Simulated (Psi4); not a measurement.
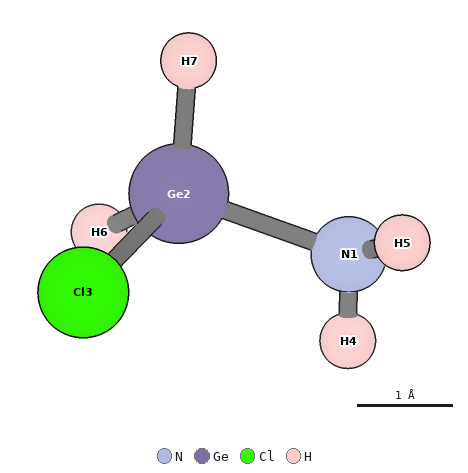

Figure 1. The starting structure (ball-and-stick view, seen at a tilt; atoms are numbered from 1 in the order of the input). Sticks mark near contacts. Bond lengths as drawn: Cl–Ge 2.28 Å, Ge–H 1.44 to 1.47 Å, Ge–N 1.92 Å and H–N 0.96 to 1.00 Å.

## GeNH4Cl: geometry relaxation (part 1 of 2)

The run: geometry relaxation of GeNH4Cl. Method and program: B3LYP/aug-cc-pVDZ, RKS (Psi4 1.11).

The atoms were displaced at random from an optimised geometry.

## Input (clgeh4n_ase.py)
```python
import numpy as np
from ase.calculators.psi4 import Psi4
from ase.io import read
from ase.optimize import BFGS

atoms = read('clgeh4n.xyz')
calc = Psi4(atoms=atoms, method='b3lyp', basis='aug-cc-pVDZ', memory='1600MB', num_threads=1, charge=0, multiplicity=1, label='calc')
calc.psi4.set_options({'df_basis_scf': 'def2-universal-jkfit'})
atoms.calc = calc

opt = BFGS(atoms)
done = opt.run(fmax=0.05, steps=40)
print('converged:', done)
for s, p in zip(atoms.symbols, atoms.positions):
    print(f'{s:2s} {p[0]:12.6f} {p[1]:12.6f} {p[2]:12.6f}')
```

## File clgeh4n.xyz
```
7
ClGeH4N
N     -0.858811     0.544602    -0.800054
Ge     0.597705     0.076060     0.355307
Cl     0.428481    -2.091527     1.050937
H     -1.679817     0.576954    -0.304877
H     -0.915597    -0.049528    -1.597048
H      0.506847     0.793993     1.599398
H      1.812955     0.088862    -0.464346
```

Machine: 1 thread of Intel Xeon (Granite Rapids), 32 GiB of memory available, shared host.

Run as:
```bash
python clgeh4n_ase.py
```

## The program's output
```
gradient() will perform analytic gradient computation.

   => Loading Basis Set <=

    Name: AUG-CC-PVDZ
    Role: ORBITAL
    Keyword: BASIS

         ---------------------------------------------------------
                                   SCF
                              RKS Reference
                        1 Threads,   1525 MiB Core
         ---------------------------------------------------------

  ==> Geometry <==

    Molecular point group: c1
    Full point group: C1

    Geometry (in Angstrom), charge = 0, multiplicity = 1:

       Center              X                  Y                   Z               Mass
    ------------   -----------------  -----------------  -----------------  -----------------
         N           -1.178531051305     1.015986586257    -1.147906540436    14.003074004430
         GE           0.212050410889     0.513426264198    -0.052198112227    73.921177761000
         CL           0.072061088556    -1.593384015031     0.637214669456    34.968852682000
         H           -2.086289998212     1.078265275593    -0.695297340961     1.007825032230
         H           -1.271047408685     0.471355472066    -2.001069072404     1.007825032230
         H            0.162222825453     1.368045332158     1.220317247907     1.007825032230
         H            1.516398410117     0.593659077356    -0.855605297613     1.007825032230

  Running in c1 symmetry.

  Rotational constants: A =      0.41575  B =      0.10438  C =      0.08757 [cm^-1]
  Rotational constants: A =  12463.88371  B =   3129.09868  C =   2625.13752 [MHz]
  Nuclear repulsion =  270.487758620138322

  Charge       = 0
  Multiplicity = 1
  Electrons    = 60
  Nalpha       = 30
  Nbeta        = 30

  ==> Algorithm <==

  SCF Algorithm Type is DF.
  DIIS enabled.
  MOM disabled.
  Fractional occupation disabled.
  Guess Type is SAD.
  Energy threshold   = 1.00e-08
  Density threshold  = 1.00e-08
  Integral threshold = 1.00e-12

  ==> Primary Basis <==

  Basis Set: AUG-CC-PVDZ
    Blend: AUG-CC-PVDZ
    Number of shells: 54
    Number of basis functions: 122
    Number of Cartesian functions: 129
    Spherical Harmonics?: true
    Max angular momentum: 2

  ==> DFT Potential <==

   => LibXC <=

    Version 7.1.2

   => Composite Functional: B3LYP <=

    B3LYP Hyb-GGA Exchange-Correlation Functional

    Deriv               =              1
    GGA                 =           TRUE
    Meta                =          FALSE

    Exchange Hybrid     =           TRUE
    MP2 Hybrid          =          FALSE

   => Exchange Functionals <=

    0.0800   Slater exchange
    0.7200         Becke 88

   => Exact (HF) Exchange <=

    0.2000               HF

   => Correlation Functionals <=

    0.1900   Vosko, Wilk & Nusair (VWN5_RPA)
    0.8100   Lee, Yang & Parr

   => LibXC Density Thresholds  <==

    XC_HYB_GGA_XC_B3LYP:  1.00E-15

   => Molecular Quadrature <=

    Radial Scheme          =       TREUTLER
    Pruning Scheme         =           NONE
    Nuclear Scheme         =       TREUTLER

    Blocking Scheme        =         OCTREE
    BS radius alpha        =              1
    Pruning alpha          =              1
    Radial Points          =             75
    Spherical Points       =            302
    Total Points           =         153445
    Total Blocks           =           1208
    Max Points             =            255
    Max Functions          =            122
    Weights Tolerance      =       1.00E-15

   => Loading Basis Set <=

    Name: DEF2-UNIVERSAL-JKFIT
    Role: JKFIT
    Keyword: DF_BASIS_SCF

  ==> Integral Setup <==

  DFHelper Memory: AOs need 0.066 GiB; user supplied 0.609 GiB.
  SCF_SUBTYPE=INCORE selected. In-core MEM_DF algorithm will be used.
  Using in-core AOs.

  ==> MemDFJK: Density-Fitted J/K Matrices <==

    J tasked:                   Yes
    K tasked:                   Yes
    wK tasked:                   No
    Memory [MiB]:               623
    Algorithm:                 Core
    Schwarz Cutoff:           1E-12
    Mask sparsity (%):       0.0000
    Fitting Condition:        1E-10

   => Auxiliary Basis Set <=

  Basis Set: DEF2-UNIVERSAL-JKFIT
    Blend: DEF2-UNIVERSAL-JKFIT
    Number of shells: 147
    Number of basis functions: 543
    Number of Cartesian functions: 699
    Spherical Harmonics?: true
    Max angular momentum: 5

  Cached 100.0% of DFT collocation blocks in 0.508 [GiB].

  Minimum eigenvalue in the overlap matrix is 5.6939353774E-04.
  Reciprocal condition number of the overlap matrix is 6.2800483251E-05.
    Using symmetric orthogonalization.

  ==> Pre-Iterations <==

  SCF Guess: Superposition of Atomic Densities via on-the-fly atomic UHF (no occupation information).

   -------------------------
    Irrep   Nso     Nmo
   -------------------------
     A        122     122
   -------------------------
    Total     122     122
   -------------------------

  ==> Iterations <==

                           Total Energy        Delta E     RMS |[F,P]|

   @DF-RKS iter SAD: -2590.78022266114976   -2.59078e+03   0.00000e+00
   @DF-RKS iter   1: -2593.55753651506166   -2.77731e+00   1.15696e-02 ADIIS/DIIS
   @DF-RKS iter   2: -2592.86268065327022    6.94856e-01   1.53976e-02 ADIIS/DIIS
   @DF-RKS iter   3: -2594.38482873128942   -1.52215e+00   3.31840e-03 ADIIS/DIIS
   @DF-RKS iter   4: -2594.44797278389569   -6.31441e-02   1.40539e-03 ADIIS/DIIS
   @DF-RKS iter   5: -2594.46045124811371   -1.24785e-02   2.28622e-04 ADIIS/DIIS
   @DF-RKS iter   6: -2594.46092625319307   -4.75005e-04   5.34132e-05 DIIS
   @DF-RKS iter   7: -2594.46094695760121   -2.07044e-05   1.73135e-05 DIIS
   @DF-RKS iter   8: -2594.46094963376891   -2.67617e-06   2.52722e-06 DIIS
   @DF-RKS iter   9: -2594.46094969500518   -6.12363e-08   4.73933e-07 DIIS
   @DF-RKS iter  10: -2594.46094969681553   -1.81035e-09   6.26218e-08 DIIS
   @DF-RKS iter  11: -2594.46094969684782   -3.22871e-11   1.35916e-08 DIIS
   @DF-RKS iter  12: -2594.46094969685328   -5.45697e-12   3.83674e-09 DIIS
  Energy and wave function converged.

  ==> Post-Iterations <==

   Electrons on quadrature grid:
      Ntotal   =   59.9999763588 ; deviation = -2.364e-05

    Orbital Energies [Eh]
    ---------------------

    Doubly Occupied:

       1A   -398.824238     2A   -101.525258     3A    -49.864093
       4A    -44.386843     5A    -44.385665     6A    -44.385491
       7A    -14.341170     8A     -9.442968     9A     -7.203156
      10A     -7.197026    11A     -7.196820    12A     -6.280844
      13A     -4.454011    14A     -4.450599    15A     -4.449493
      16A     -1.272468    17A     -1.271542    18A     -1.269220
      19A     -1.266928    20A     -1.266806    21A     -0.864156
      22A     -0.801653    23A     -0.567587    24A     -0.502102
      25A     -0.410179    26A     -0.378549    27A     -0.375350
      28A     -0.316806    29A     -0.306588    30A     -0.284274

    Virtual:

      31A     -0.026833    32A     -0.023670    33A     -0.002024
      34A      0.014749    35A      0.021140    36A      0.036234
      37A      0.038053    38A      0.053068    39A      0.057827
      40A      0.067911    41A      0.084825    42A      0.090584
      43A      0.093304    44A      0.109638    45A      0.122094
      46A      0.132948    47A      0.135119    48A      0.140294
      49A      0.149023    50A      0.150705    51A      0.182081
      52A      0.190881    53A      0.201815    54A      0.216543
      55A      0.246654    56A      0.251105    57A      0.297440
      58A      0.302813    59A      0.310777    60A      0.315147
      61A      0.339401    62A      0.356770    63A      0.386989
      64A      0.402766    65A      0.404164    66A      0.413472
      67A      0.427857    68A      0.437052    69A      0.441952
      70A      0.445583    71A      0.473032    72A      0.507387
      73A      0.515210    74A      0.518141    75A      0.539020
      76A      0.544564    77A      0.566837    78A      0.591617
      79A      0.610599    80A      0.621989    81A      0.684966
      82A      0.710318    83A      0.739604    84A      0.752879
      85A      0.794664    86A      0.847884    87A      0.852952
      88A      0.890572    89A      0.894102    90A      0.930157
      91A      0.959034    92A      0.984258    93A      1.052428
      94A      1.073949    95A      1.136396    96A      1.150502
      97A      1.208409    98A      1.215657    99A      1.273522
     100A      1.292738   101A      1.317003   102A      1.428962
     103A      1.604334   104A      1.615994   105A      1.650444
     106A      1.709994   107A      1.743989   108A      1.764754
     109A      1.780422   110A      1.851966   111A      1.937402
     112A      1.953953   113A      2.005863   114A      2.030417
     115A      2.092280   116A      2.105222   117A      2.188810
     118A      2.409559   119A      2.423254   120A      2.535405
     121A      2.914979   122A      3.150948

    Final Occupation by Irrep:
              A
    DOCC [    30 ]
    NA   [    30 ]
    NB   [    30 ]

  @DF-RKS Final Energy: -2594.46094969685328

   => Energetics <=

    Nuclear Repulsion Energy =            270.4877586201383224
    One-Electron Energy =               -4145.0824912671614584
    Two-Electron Energy =                1373.2919410558413347
    DFT Exchange-Correlation Energy =     -93.1581581056713901
    Empirical Dispersion Energy =           0.0000000000000000
    VV10 Nonlocal Energy =                  0.0000000000000000
    Total Energy =                      -2594.4609496968528219

Computation Completed

Properties will be evaluated at   0.000000,   0.000000,   0.000000 [a0]

Properties computed using the SCF density matrix

 Multipole Moments:

 ------------------------------------------------------------------------------------
     Multipole            Electronic (a.u.)      Nuclear  (a.u.)        Total (a.u.)
 ------------------------------------------------------------------------------------

 L = 1.  Multiply by 2.5417464519 to convert [e a0] to [Debye]
 Dipole X            :          3.3850635           -3.6240825           -0.2390190
 Dipole Y            :          0.6758018           -0.0654914            0.6103105
 Dipole Z            :          1.9326881           -2.2765350           -0.3438469
 Magnitude           :                                                    0.7401619

 ------------------------------------------------------------------------------------

	total time  =          7 seconds =       0.12 minutes

         ------------------------------------------------------------
                                   SCF GRAD
         ------------------------------------------------------------

  ==> Geometry <==

    Molecular point group: c1
    Full point group: C1

    Geometry (in Angstrom), charge = 0, multiplicity = 1:

       Center              X                  Y                   Z               Mass
    ------------   -----------------  -----------------  -----------------  -----------------
         N           -1.178531051305     1.015986586257    -1.147906540436    14.003074004430
         GE           0.212050410889     0.513426264198    -0.052198112227    73.921177761000
         CL           0.072061088556    -1.593384015031     0.637214669456    34.968852682000
         H           -2.086289998212     1.078265275593    -0.695297340961     1.007825032230
         H           -1.271047408685     0.471355472066    -2.001069072404     1.007825032230
         H            0.162222825453     1.368045332158     1.220317247907     1.007825032230
         H            1.516398410117     0.593659077356    -0.855605297613     1.007825032230

  Nuclear repulsion =  270.487758620138322

  ==> Basis Set <==

  Basis Set: AUG-CC-PVDZ
    Blend: AUG-CC-PVDZ
    Number of shells: 54
    Number of basis functions: 122
    Number of Cartesian functions: 129
    Spherical Harmonics?: true
    Max angular momentum: 2

  ==> DFJKGrad: Density-Fitted SCF Gradients <==
```

The Psi4 run behind this (7 atoms in its input) took 2.1 min (wall time) on one thread of Intel Xeon 6975P-C (Granite Rapids). The machine was shared with other jobs, which can slow a run.
